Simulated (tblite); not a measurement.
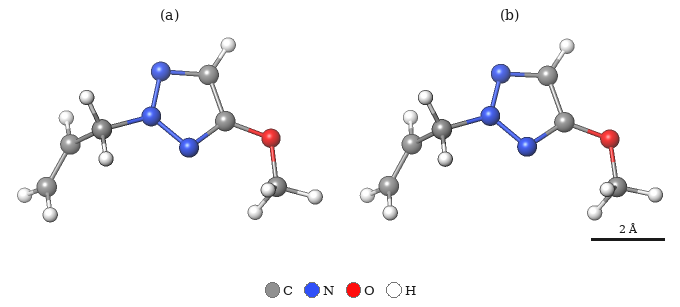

The structure of C$_{6}$H$_{9}$N$_{3}$O before (left) and after (right) a relaxation, at one scale.

A ball-and-stick model, seen at a tilt.

Method: GFN2-xTB geometry optimisation, gas phase in tblite. 

Question: What changed between the two?

Answer: Over 38 geometry steps the energy falls by 0.253 eV. An H atom moves most after the best rigid fit: 0.11 Å. By element the largest moves are H 0.11 Å, N 0.07 Å, C 0.06 Å, O 0.06 Å. Among the contacts that change: N–N 1.354 → 1.307 Å, C–N 1.472 → 1.436 Å, C–C 1.342 → 1.318 Å, C–N 1.344 → 1.323 Å. Bond angles that change, for instance: N–N–C 101.3° → 105.4°, N–N–C 100.8° → 104.3°, O–C–N 121.9° → 125.3°.
